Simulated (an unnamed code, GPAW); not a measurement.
# Geometry or basis: what sets the conductance of a Ga chain with one Si atom in line, part 4 of 4

Wanted: T(E) of a Ga chain with one Si atom in line at a relaxed geometry in two programs, beside the unrelaxed structure.

GPAW 26.7.0 and the unnamed code; unnamed-code plane waves; relaxation of the junction with the lead ends held (the session's first sound run).

So far, transmission at the Fermi level (one spin): step 3 (plane-wave reference (PBE)) 0.596; step 5 (GPAW, szp: basis = "szp(dzp)", PBE, GPAW) 0.605; step 6 (GPAW, sz: basis = "sz(dzp)", PBE, GPAW) 0.593; step 7 (revPBE in the dzp basis: xc = "revPBE") 0.575; step 8 (the structure as built: geometry = "as built", PBE, GPAW) 2.31.

**10. Comparison (continued)**

Table of transmission, zone mean, sum over the listed spins by energy, zero at the Fermi level:

```
energy (eV)  pw-pbe     dzp     szp      sz  dzp-revPBE  asbuilt
     -2.000   0.120   0.135   0.108   0.124       0.147    0.906
     -1.500       0  2.4e-7  2.2e-8  0.0675      0.0508   2.3e-5
     -1.000  0.0449  0.0496   0.109   0.151      0.0513    0.906
     -0.500   0.875   0.874   0.888   0.920       0.894    0.915
      0.000   0.596   0.602   0.605   0.593       0.575     2.31
      0.500    1.24    1.24    1.27    1.17        1.21     2.22
      1.000    1.93    1.94    1.98    1.90        1.92     2.43
      1.500    2.09    2.07    2.10    2.00        2.06     2.68
      2.000    2.30    2.31    2.30    2.17        2.30     2.84
```

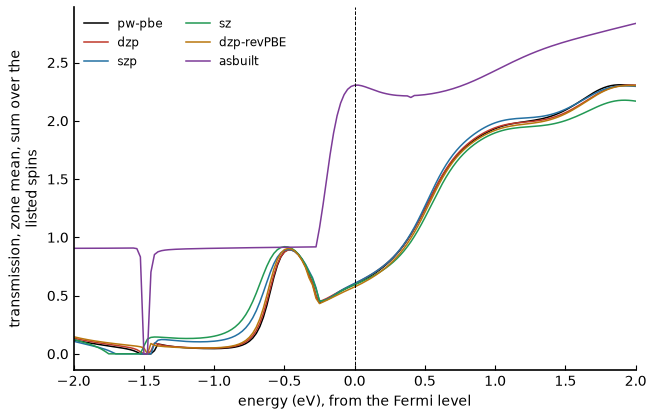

Transmission, zone mean, sum over the listed spins against energy.

**11. A varied run**

One more run, with changed settings.

This step: GPAW LCAO, PAW setups; Landauer transmission from Green's functions with principal layers (ASE), zero bias (GPAW 26.7.0).

run.py

```python
import json
import numpy as np
from ase import Atoms
from ase.transport.calculators import TransportCalculator
from gpaw import GPAW, FermiDirac
from gpaw.lcao.tools import get_lcao_hamiltonian
from scipy.linalg import eigh

# The junction with lead layers at both ends, along the third cell vector
device = Atoms(
    ['Ga', 'Ga', 'Ga', 'Ga', 'Ga', 'Ga', 'Si', 'Ga', 'Ga', 'Ga', 'Ga', 'Ga', 'Ga'],
    positions=[
        [4.50000, 4.50000, 1.27500],
        [4.50000, 4.50000, 3.82500],
        [4.50000, 4.50000, 6.37500],
        [4.50000, 4.50000, 8.92500],
        [5.53077, 4.31902, 11.52174],
        [4.91250, 4.42656, 14.17913],
        [5.94349, 4.28550, 16.30560],
        [4.87571, 4.42575, 18.42061],
        [5.47344, 4.32769, 21.12454],
        [4.50000, 4.50000, 23.85880],
        [4.50000, 4.50000, 26.40880],
        [4.50000, 4.50000, 28.95880],
        [4.50000, 4.50000, 31.50880]],
    cell=[[9.0, 0.0, 0.0], [0.0, 9.0, 0.0], [0.0, 0.0, 32.7838]],
    pbc=True)

# One principal layer of the lead: the first 3 atoms of the device
lead = Atoms(
    ['Ga', 'Ga', 'Ga'],
    positions=[
        [4.50000, 4.50000, 1.27500],
        [4.50000, 4.50000, 3.82500],
        [4.50000, 4.50000, 6.37500]],
    cell=[[9.0, 0.0, 0.0], [0.0, 9.0, 0.0], [0.0, 0.0, 7.65]],
    pbc=True)

settings = dict(mode='lcao', basis='dzp', xc='PBE', h=0.5,
                occupations=FermiDirac(0.1), maxiter=50,
                mixer=dict(beta=0.1, nmaxold=8, weight=100.0),
                convergence=dict(density=0.0001))
energies = np.arange(-2, 2 + 1e-9, 0.025)
eta = 0.0001
n1, n2 = 1, 1
# k and -k transmit alike, so half of the mesh across the current serves
mesh = [(i, j) for i in range(n1) for j in range(n2) if (i, j) <= (-i % n1, -j % n2)]
weights = np.array([1 if (i, j) == (-i % n1, -j % n2) else 2 for i, j in mesh]) / (n1 * n2)

# [... helper functions left out ...]
fermi_lead = ground_state(lead, (1, 1, 15), 'lead.txt')
fermi_device = ground_state(device, (1, 1, 3), 'device.txt')
# [... loop over the mesh left out, but for ...]
        # Shift the lead onto the potential of the device's first layer
        shift = ((H[:, 0, 0] - H0[:, 0, 0]) / S0[0, 0]).real.mean()
# [...]
kT = 8.617333e-5 * 300
bias = [0.1, 0.2, 0.5, 1.0, 1.5, 2.0]
# [... integrals and printing left out ...]
```

On the command line:

```bash
$ OMP_NUM_THREADS=1 OPENBLAS_NUM_THREADS=1 python run.py
```

The log of the run:

```text
basis functions: device 169, principal layer 39
Fermi level: lead -2.8499 eV, device -2.8483 eV; lead shifted by -0.0083 eV
largest coupling past the next layer 5.93e-05 eV, largest misfit of the first layer 0.062 eV
  E-E_F (eV)   T (one spin)  [channel counts left out]
    -2.000    1.4959e-01
    -1.975    1.4232e-01
    -1.950    1.3555e-01
    -1.925    1.2924e-01
    -1.900    1.2334e-01
    -1.875    1.1782e-01
    -1.850    1.1264e-01
    -1.825    1.0777e-01
    -1.800    1.0318e-01
    -1.775    9.8846e-02
    -1.750    9.4729e-02
    -1.725    9.0802e-02
    -1.700    8.7035e-02
    -1.675    8.3389e-02
    -1.650    7.9816e-02
    -1.625    7.6248e-02
[...]
1.825    2.2768e+00
     1.850    2.2859e+00
     1.875    2.2927e+00
     1.900    2.2974e+00
     1.925    2.3004e+00
     1.950    2.3018e+00
     1.975    2.3023e+00
     2.000    2.3022e+00
conductance at 300 K: 0.59513 G0 a cell; thermopower -7.369 uV/K
current from the zero-bias T(E) at 0.1 V: 4.6137 uA
current from the zero-bias T(E) at 0.2 V: 9.2431 uA
current from the zero-bias T(E) at 0.5 V: 23.511 uA
current from the zero-bias T(E) at 1.0 V: 57.284 uA
current from the zero-bias T(E) at 1.5 V: 96.54 uA
current from the zero-bias T(E) at 2.0 V: 133.92 uA
```

The run finished. A setting was moved off its sound value on purpose, so it serves as a test and not as the result.

The fault put into the input: a grid far too coarse (h = 0.5).

The two runs compared:

```
                                           quantity    this run  sound run  difference
                                   conductance (G₀)     0.59513    0.60223    -0.00710
                                 thermopower (μV/K)     -7.3690    -7.6049       0.236
largest coupling past the next principal layer (eV)    5.929e-5   6.030e-5     -1.0e-6
   largest misfit of the first principal layer (eV)    0.062363   0.043157      0.0192
                    shift that aligns the lead (eV)  -0.0082966  -0.012744     0.00445
         transmission at the Fermi level (one spin)     0.59418    0.60170    -0.00752
```

**12. Results**

| Property | Result |
| --- | --- |
| conductance | 0.602 G₀ |
| transmission at the Fermi level, mean of the spins | 0.602 |
| thermopower | -7.60 μV/K |

What this shows: In the dzp basis the junction conducts 0.602 G₀ at 300 K, with T = 0.602 a spin at the Fermi level; the sz basis reaches that conductance within 10 %. Relaxation moved atoms by up to 1.5 Å and took the conductance from 2.29 to 0.602 G₀, as a ratio a larger change than the step from dzp to the minimal basis. Plane waves (PBE) give T = 0.596 there. At the Fermi level the three most open eigenchannels pass 0.41, 0.16 and 0.031. The negative thermopower says that the thermally weighted transmission is larger above the Fermi level, as for electron-like transport. Measured against the first run (pw-pbe), the nearest curve is that of dzp (r.m.s. 0.014) and the farthest that of asbuilt (0.86). Wall time: 60 s (pw-pbe), on a shared host; the plane-wave run used 4 threads. The leads kept an estimated spacing and the cell its length, so the junction may be under some tension or compression. An evenly spaced straight chain is an idealisation: free chains tend to dimerise, zigzag or, where a band edge lies near the Fermi level, turn magnetic. The currents use the zero-bias T(E) throughout, which holds only while the bias is small against the distance to the nearest feature.

[Logs are printed without paths, hosts, clocks, repeated set-up lines and the standing remarks that a program may print on its own settings, such as how far it seeks lower states.]

[Hosts, paths, dates, database ids (printed as entryN), source tags and the programs' standing remarks are cut or masked in the printed files.]
